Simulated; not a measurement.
CH₆ClGa: several calculations on one system

## 1. Relaxation

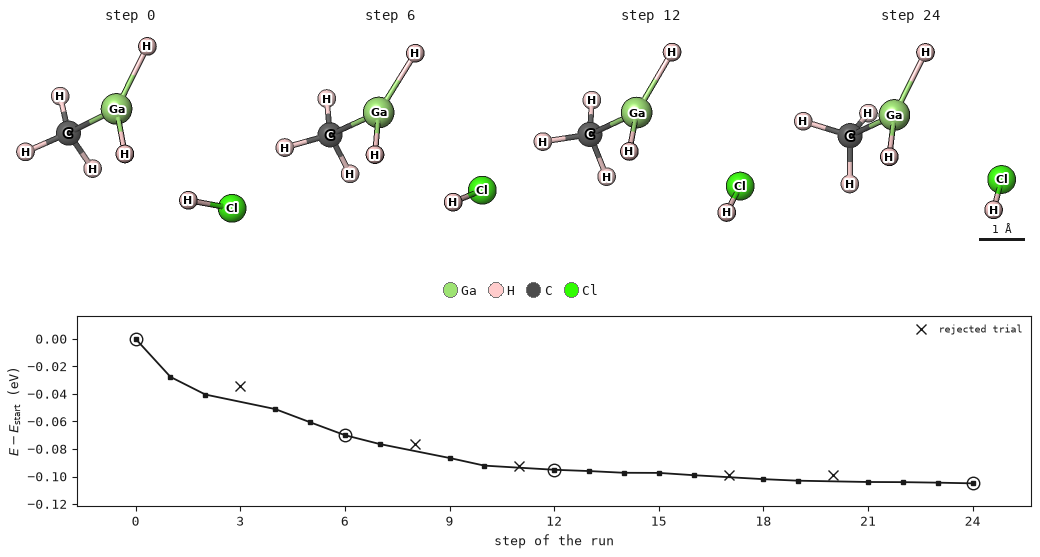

Frames of a relaxation of CH6ClGa, marked on the history of the run. Style: ball-and-stick. Shown from a free direction.

The run was meant to prepare an end point of a later path (reaction) calculation, from a guessed geometry; whether the relaxed structure still is that end point isn't judged here.

All numbers below come from RKS B3LYP-D4/def2-SVP.

The input:
```yaml
crystal:
  periodic: [false, false, false]
  atoms:
    - { symbol: Ga, position_ang: [0.025908, 0.214105, -0.09853] }
    - { symbol: H, position_ang: [0.06003, 0.239689, 1.479694] }
    - { symbol: H, position_ang: [1.428522, 0.320425, -0.810591] }
    - { symbol: C, position_ang: [-1.712339, 0.09027, -1.02089] }
    - { symbol: H, position_ang: [-2.13776, -0.909308, -0.826946] }
    - { symbol: H, position_ang: [-2.421231, 0.830762, -0.616364] }
    - { symbol: H, position_ang: [-1.625892, 0.231213, -2.107938] }
    - { symbol: Cl, position_ang: [0.069922, -2.839131, 1.4765] }
    - { symbol: H, position_ang: [0.000741, -1.571224, 1.903365] }
basis:
  gaussian: { orbitals: def2-SVP }
hamiltonian:
  xc: b3lyp
  dispersion: d4
relax:
  f_tol: 0.03
  max_steps: 50
```

Run as
```bash
dft run input.yaml --threads 2 --pin off --max-ram 3072MiB --backend cpu --events-out ev --progress --plain --runs-dir out
```

Question: What happens along the run?

Answer: Over 19 accepted moves (24 points after the start) the energy falls by 0.105 eV. Largest force component: 0.98 eV/Å at the start, 0.013 eV/Å at the end. The line search rejected the trial steps at points 3, 8, 11, 17, 20 of the run, counted from 0. The forces were under the threshold at step 12 (counted from 0), but the run went on from there. The atom that moves furthest after the best rigid fit is H7 (0.76 Å). By element the largest moves are H 0.76 Å, Cl 0.74 Å, Ga 0.18 Å, C 0.07 Å. Near-neighbour distances that change, for instance: Ga1–Cl8 3.436 → 2.890 Å, Cl8–H9 1.340 → 1.293 Å, Ga1–C4 1.972 → 1.983 Å, Ga1–H2 1.579 → 1.586 Å. Among the angles between lasting bonds that change: H3–Ga1–C4 125.3° → 121.3°, Ga1–C4–H5 108.3° → 111.6°, H2–Ga1–H3 115.5° → 118.2°. Among other motions, groups turn about Ga1–C4 by about 35°. Cost: 48 s on 2 threads of Arm Neoverse V2 (shared host), peak memory 0.2 GiB. From step 0 to 6: Cl8 moves most (0.49 Å), energy −0.070 eV. From step 6 to 12: H9 moves most (0.38 Å), energy −0.025 eV. From step 12 to 24: H atoms move most (0.48 Å), energy −0.010 eV.

```
step  E − E(0), eV  largest force component, eV/Å      note
   0        0.0000                         0.9797          
   1       -0.0277                         0.5900          
   2       -0.0405                         0.6638          
   3       -0.0340                         0.8424  rejected
   4       -0.0510                         0.4985          
   5       -0.0606                         0.3497          
   6       -0.0700                         0.3118          
   7       -0.0764                         0.1122          
   8       -0.0763                         0.7493  rejected
   9       -0.0865                         0.0914          
  10       -0.0921                         0.0740          
  11       -0.0921                         0.3474  rejected
  12       -0.0951                         0.0235          
  13       -0.0960                         0.1321          
  14       -0.0973                         0.0580          
  15       -0.0974                         0.0584          
  16       -0.0990                         0.1323          
  17       -0.0988                         0.1954  rejected
  18       -0.1019                         0.0303          
  19       -0.1030                         0.0088          
  20       -0.0988                         0.3492  rejected
  21       -0.1040                         0.0458          
  22       -0.1041                         0.1201          
  23       -0.1045                         0.0422          
  24       -0.1050                         0.0132
```

## 2. Relaxation

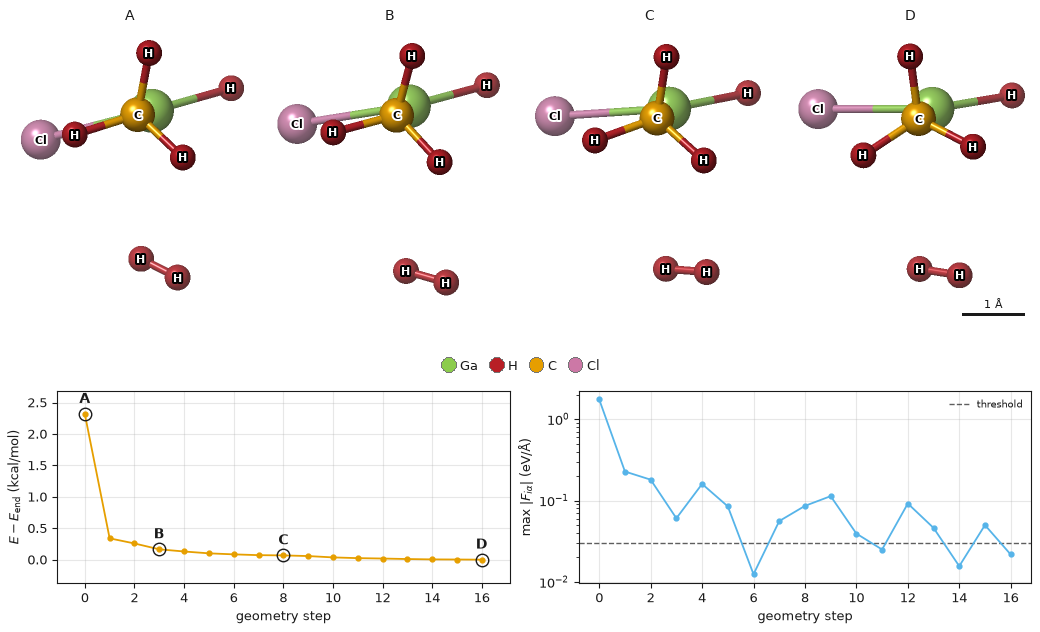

Frames of a relaxation of CH$_{6}$ClGa, marked on the history of the run. Style: ball-and-stick. Shown from a free direction.

The run was meant to prepare an end point of a later path (reaction) calculation, from a guessed geometry; whether the relaxed structure still is that end point isn't judged here.

Level of theory: RKS B3LYP-D4/def2-SVP.

Input
```yaml
crystal:
  periodic: [false, false, false]
  atoms:
    - { symbol: Ga, position_ang: [0.083494, -0.595393, -0.440996] }
    - { symbol: H, position_ang: [-0.123623, 0.103946, 2.23097] }
    - { symbol: H, position_ang: [1.414454, 0.206157, -0.586382] }
    - { symbol: C, position_ang: [-1.720873, -0.061622, -1.008922] }
    - { symbol: H, position_ang: [-2.462666, -0.829355, -0.739476] }
    - { symbol: H, position_ang: [-1.992032, 0.894399, -0.5333] }
    - { symbol: H, position_ang: [-1.733451, 0.089852, -2.100094] }
    - { symbol: Cl, position_ang: [0.261959, -2.609074, 0.489874] }
    - { symbol: H, position_ang: [-0.039361, -0.592111, 2.066625] }
basis:
  gaussian: { orbitals: def2-SVP }
hamiltonian:
  xc: b3lyp
  dispersion: d4
relax:
  f_tol: 0.03
  max_steps: 50
```

Command:
```bash
dft run input.yaml --threads 2 --pin off --max-ram 3072MiB --backend cpu --events-out ev --progress --plain --runs-dir out
```

What happens along the run?

The largest move after the best rigid fit is that of Cl8, 0.50 Å. By element the largest moves are Cl 0.50 Å, H 0.37 Å, C 0.09 Å, Ga 0.06 Å. Some distances before and after: H2–H9 0.720 → 0.762 Å, Ga1–Cl8 2.226 → 2.187 Å, Ga1–H3 1.560 → 1.565 Å. Bond angles that change, for instance: H3–Ga1–C4 128.1° → 130.4°. Among other motions, groups turn about Ga1–C4 by about 25°. The energy falls by 2.32 kcal/mol in 16 geometry steps. The largest force component goes from 1.7 to 0.022 eV/Å. The forces were under the threshold at step 6 (counted from 0), but the run went on from there. The run took 33 s on 2 threads of Arm Neoverse V2, with other jobs on the host, peak memory 0.2 GiB. From step 0 to 3: Cl8 moves most (0.26 Å), energy −2.15 kcal/mol. From step 3 to 8: H2 moves most (0.20 Å), energy −0.10 kcal/mol. From step 8 to 16: H atoms move most (0.28 Å), energy −0.07 kcal/mol.

```json
{"step": "0", "E − E(0), kcal/mol": "0.00", "largest force component, eV/Å": "1.7446"}
{"step": "1", "E − E(0), kcal/mol": "-1.98", "largest force component, eV/Å": "0.2274"}
{"step": "2", "E − E(0), kcal/mol": "-2.06", "largest force component, eV/Å": "0.1805"}
{"step": "3", "E − E(0), kcal/mol": "-2.15", "largest force component, eV/Å": "0.0606"}
{"step": "4", "E − E(0), kcal/mol": "-2.19", "largest force component, eV/Å": "0.1600"}
{"step": "5", "E − E(0), kcal/mol": "-2.22", "largest force component, eV/Å": "0.0849"}
{"step": "6", "E − E(0), kcal/mol": "-2.23", "largest force component, eV/Å": "0.0124"}
{"step": "7", "E − E(0), kcal/mol": "-2.24", "largest force component, eV/Å": "0.0560"}
{"step": "8", "E − E(0), kcal/mol": "-2.25", "largest force component, eV/Å": "0.0860"}
{"step": "9", "E − E(0), kcal/mol": "-2.26", "largest force component, eV/Å": "0.1133"}
{"step": "10", "E − E(0), kcal/mol": "-2.28", "largest force component, eV/Å": "0.0393"}
{"step": "11", "E − E(0), kcal/mol": "-2.29", "largest force component, eV/Å": "0.0250"}
{"step": "12", "E − E(0), kcal/mol": "-2.30", "largest force component, eV/Å": "0.0920"}
{"step": "13", "E − E(0), kcal/mol": "-2.31", "largest force component, eV/Å": "0.0462"}
{"step": "14", "E − E(0), kcal/mol": "-2.31", "largest force component, eV/Å": "0.0156"}
{"step": "15", "E − E(0), kcal/mol": "-2.31", "largest force component, eV/Å": "0.0500"}
{"step": "16", "E − E(0), kcal/mol": "-2.32", "largest force component, eV/Å": "0.0218"}
```

Limits of the set-up: the start holds two separate molecules, 2.5 Å apart at their closest, whose relative position is a soft coordinate.

## 3. Path

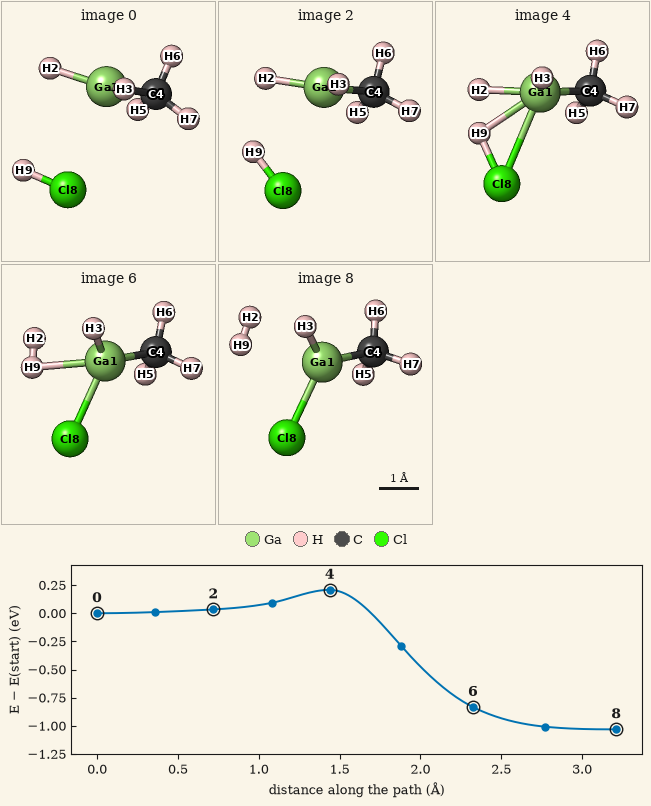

NEB run on CH$_{6}$ClGa, made up at the start of CH₅Ga and HCl. Images are numbered from 0 (start) to 8 (end). The picture is a ball-and-stick view, seen from a free direction.

All numbers below come from RKS B3LYP-D4/def2-SVP. Set-up: 7 movable images; climbing image; force threshold 0.03 eV/Å; iteration limit 60; starting path through a guess of the saddle point.

### Describe the mechanism and the energy profile.

The highest point, image 4, lies 0.21 eV above the start and 1.24 eV above the end; the end is at −1.03 eV relative to the start. Breaking: Cl8–H9 (1.29 → 1.50 at the top → 3.13 Å), Ga1–H2 (1.59 → 1.70 at the top → 2.74 Å). Forming: Ga1–Cl8 (2.89 → 2.60 at the top → 2.19 Å), H2–H9 (2.77 → 1.16 at the top → 0.76 Å). The band converged in 10 iterations, with a climbing image at the top.

Cost: 2.2 min on 2 threads of Arm Neoverse V2, on a shared host, peak memory 0.2 GiB.
